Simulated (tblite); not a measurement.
**C$_{4}$H$_{6}$GeN$_{2}$: calculation of the molecule and its ions**

The run: calculation of the molecule and its ions of C$_{4}$H$_{6}$GeN$_{2}$ (Ge(CN)2Me2), SMILES [CH3][Ge]([CH3])([C]#N)[C]#N. Method and program: GFN2-xTB, R-SCC (tblite 0.8.0).

The geometry was optimised with GFN2-xTB.

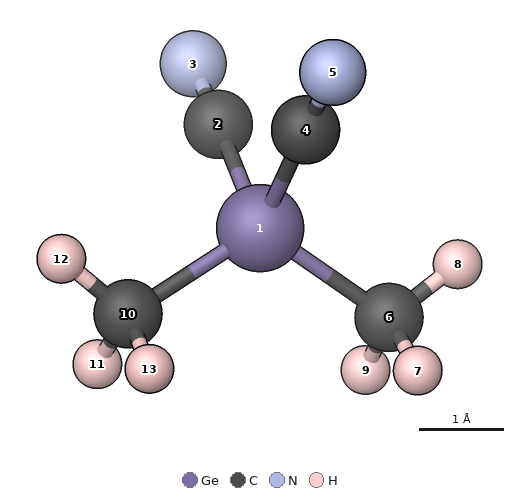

**Figure 1.** The structure (ball-and-stick view, seen at a tilt; atoms are numbered from 1 in the order of the input). Sticks mark near contacts. Bond lengths as drawn: C–Ge 1.93 to 1.97 Å, C–H 1.09 Å and C–N 1.14 Å.

**Input file (job.py)**
```python
import json
import numpy as np
from tblite.interface import Calculator
from tblite.interface import symbols_to_numbers

symbols = list(map(str, np.loadtxt("start.xyz", skiprows=2, usecols=0, dtype=str, ndmin=1)))
numbers = np.array(symbols_to_numbers(symbols))
positions = np.loadtxt("start.xyz", skiprows=2, usecols=(1, 2, 3), ndmin=2) / 0.529177210903

def run(charge, uhf):
    tb = Calculator("GFN2-xTB", numbers, positions, charge=charge, uhf=uhf)
    return tb.singlepoint()

states = [[0, 0], [1, 1], [-1, 1]]  # charge, unpaired electrons
runs = [run(q, n) for q, n in states]
e = np.array([x.get('energy') for x in runs])
for (q, n), x in zip(states, e):
    print(f"charge {q:+d}, {n} unpaired: E = {x:.8f} Eh, relative {(x - e[0]) * 2625.4996:.4f} kJ/mol")
ip, ea = (e[1] - e[0]) * 27.211386, (e[0] - e[2]) * 27.211386
print(f"vertical IP {ip:.4f} eV, vertical EA {ea:.4f} eV (differences of total energies, no empirical shift)")
print(f"chemical potential {-(ip + ea) / 2:.4f} eV, hardness {ip - ea:.4f} eV")
q0, qp, qm = (x.get("charges") for x in runs)
print("condensed Fukui functions   f-      f+")
for i, s in enumerate(symbols):
    print(f"{s:<2}{i + 1:<3} {qp[i] - q0[i]:24.4f} {q0[i] - qm[i]:7.4f}")
out = {k: np.asarray(runs[0].get(k)).tolist() for k in ("energy", "gradient", "charges", "dipole", "orbital-energies", "orbital-occupations")}
out.update(symbols=symbols, positions=(positions * 0.529177210903).tolist(), state_energies=e.tolist(), state_charges=[x.get("charges").tolist() for x in runs])
json.dump(out, open("results.json", "w"))
```

**File start.xyz**
```
13
Ge(CN)2Me2
Ge     0.211827     0.000555     0.150293
C      0.344597    -0.009095     2.077172
N      0.410761    -0.016067     3.219399
C      2.067101     0.001610    -0.385498
N      3.162600     0.002572    -0.715586
C     -0.647775     1.674058    -0.450075
H     -0.642577     1.726673    -1.536620
H     -0.125784     2.545070    -0.060457
H     -1.679735     1.708777    -0.107841
C     -0.648650    -1.669252    -0.458244
H     -1.670488    -1.719706    -0.088791
H     -0.108869    -2.542303    -0.098526
H     -0.673008    -1.702913    -1.545226
```

Hardware: 1 thread of Arm Neoverse N1, 60 GiB of memory available, shared host.

Launched with:
```bash
python job.py
```

**Output**
```
------------------------------------------------------------
  cycle        total energy    energy error   density error
------------------------------------------------------------
      1     -19.06537985271  -1.9404374E+01   2.3528229E-01
      2     -18.97656239093   8.8817462E-02   1.9353412E-01
      3     -19.21646045065  -2.3989806E-01   1.1803549E-01
      4     -19.25781326633  -4.1352816E-02   3.7316806E-02
      5     -19.26786719795  -1.0053932E-02   3.5832892E-02
      6     -19.27591250606  -8.0453081E-03   7.7493591E-03
      7     -19.27648890923  -5.7640317E-04   1.9410767E-03
      8     -19.27653688074  -4.7971513E-05   4.9806142E-04
      9     -19.27653964356  -2.7628184E-06   2.3539088E-04
     10     -19.27653965039  -6.8288131E-09   1.3644660E-04
     11     -19.27653971999  -6.9603935E-08   5.9275678E-05
     12     -19.27653975473  -3.4740570E-08   1.3643981E-05
------------------------------------------------------------

 total:                                   0.009 sec
------------------------------------------------------------
  cycle        total energy    energy error   density error
------------------------------------------------------------
      1     -18.61902471680  -1.8958019E+01   2.2099141E-01
      2     -18.53129493059   8.7729786E-02   2.2387266E-01
      3     -18.72811754297  -1.9682261E-01   1.0146579E-01
      4     -18.61437272640   1.1374482E-01   9.1449170E-02
      5     -18.73695590880  -1.2258318E-01   3.1523653E-02
      6     -18.69759798237   3.9357926E-02   5.4136847E-02
      7     -18.72662346694  -2.9025485E-02   3.5770638E-02
      8     -18.74470841352  -1.8084947E-02   1.1700203E-02
      9     -18.74338325068   1.3251628E-03   1.4439197E-02
     10     -18.74174643023   1.6368204E-03   1.7763187E-02
     11     -18.74226189320  -5.1546297E-04   1.6553180E-02
     12     -18.74441959142  -2.1576982E-03   1.3167451E-02
     13     -18.74515071997  -7.3112854E-04   1.0080118E-02
     14     -18.74548125733  -3.3053737E-04   8.1335791E-03
     15     -18.74537791787   1.0333946E-04   8.6095792E-03
     16     -18.74633755020  -9.5963232E-04   5.3160196E-04
     17     -18.74633679578   7.5441467E-07   5.4446035E-04
     18     -18.74633945499  -2.6592066E-06   2.5980511E-04
     19     -18.74634024798  -7.9299486E-07   4.6920163E-05
     20     -18.74634024039   7.5897582E-09   5.3661826E-05
     21     -18.74634027662  -3.6226865E-08   5.8525795E-06
------------------------------------------------------------

 total:                                   0.014 sec
------------------------------------------------------------
  cycle        total energy    energy error   density error
------------------------------------------------------------
      1     -19.05373473411  -1.9392729E+01   2.4882313E-01
      2     -19.05538303577  -1.6483017E-03   1.6767359E-01
      3     -19.26022101809  -2.0483798E-01   1.7756141E-01
      4     -19.38063707855  -1.2041606E-01   1.1970076E-01
      5     -19.33111010234   4.9526976E-02   6.1890164E-02
      6     -19.41281958032  -8.1709478E-02   3.1755448E-02
      7     -19.41813732841  -5.3177481E-03   2.2817564E-02
      8     -19.42013476989  -1.9974415E-03   8.8310833E-03
      9     -19.42038868392  -2.5391403E-04   2.1113275E-03
     10     -19.42042856970  -3.9885782E-05   6.4898782E-04
     11     -19.42042931690  -7.4719982E-07   5.1410506E-04
     12     -19.42043096802  -1.6511130E-06   1.0079293E-04
     13     -19.42043097753  -9.5129167E-09   2.7167812E-05
     14     -19.42043098131  -3.7865711E-09   8.7438086E-06
------------------------------------------------------------

 total:                                   0.010 sec
charge +0, 0 unpaired: E = -19.27653975 Eh, relative 0.0000 kJ/mol
charge +1, 1 unpaired: E = -18.74634028 Eh, relative 1392.0385 kJ/mol
charge -1, 1 unpaired: E = -19.42043098 Eh, relative -377.7864 kJ/mol
vertical IP 14.4275 eV, vertical EA 3.9155 eV (differences of total energies, no empirical shift)
chemical potential -9.1715 eV, hardness 10.5120 eV
condensed Fukui functions   f-      f+
Ge1                     0.0722  0.0657
C 2                     0.0384  0.0720
N 3                     0.2086  0.2082
C 4                     0.0384  0.0718
N 5                     0.2088  0.2080
C 6                     0.0048 -0.0062
H 7                     0.0714  0.0655
H 8                     0.0688  0.0621
H 9                     0.0717  0.0658
C 10                    0.0049 -0.0063
H 11                    0.0716  0.0656
H 12                    0.0688  0.0621
H 13                    0.0717  0.0657
```

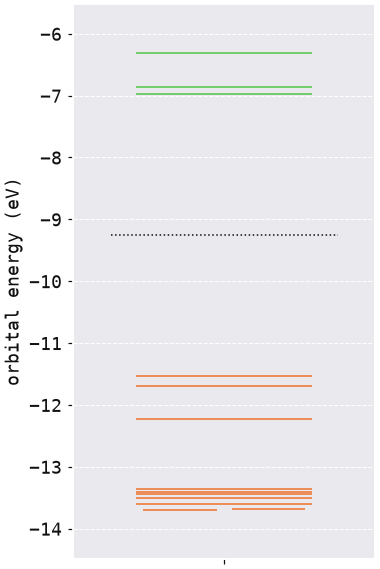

**Figure 2.** Orbital energies near the frontier; the dotted line parts filled from empty levels, and levels within 0.02 eV of each other stand side by side. Highest filled −11.53 eV, lowest empty −6.98 eV, 4.55 eV apart.

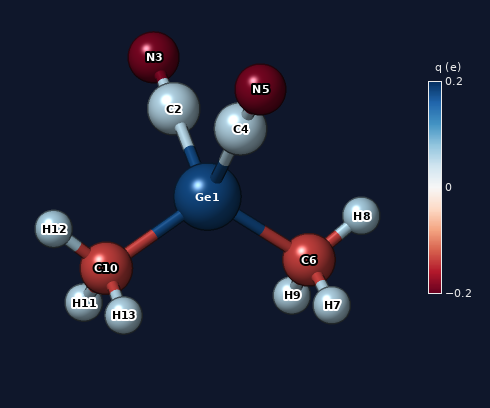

**Figure 3.** Mulliken charges, as the colour of each atom (ball-and-stick view, seen at a tilt; atoms are numbered from 1 in the order of the input). By element: Ge +0.18, C −0.14 to +0.06, N −0.19 and H +0.06 e.

**Key numbers**

| quantity | value |
| --- | --- |
| outcome | converged |
| total energy | −19.276540 hartree |
| basis functions | 39 |
| largest force | 0.005 eV/Å |
| HOMO | −11.53 eV |
| LUMO | −6.98 eV |
| dipole moment | 5.42 D |
| peak memory | 0.07 GiB |

Run time: the tblite run behind this (13 atoms in its input) needed 0.31 s of wall time on one thread of Arm Neoverse N1. The machine was shared with other jobs.
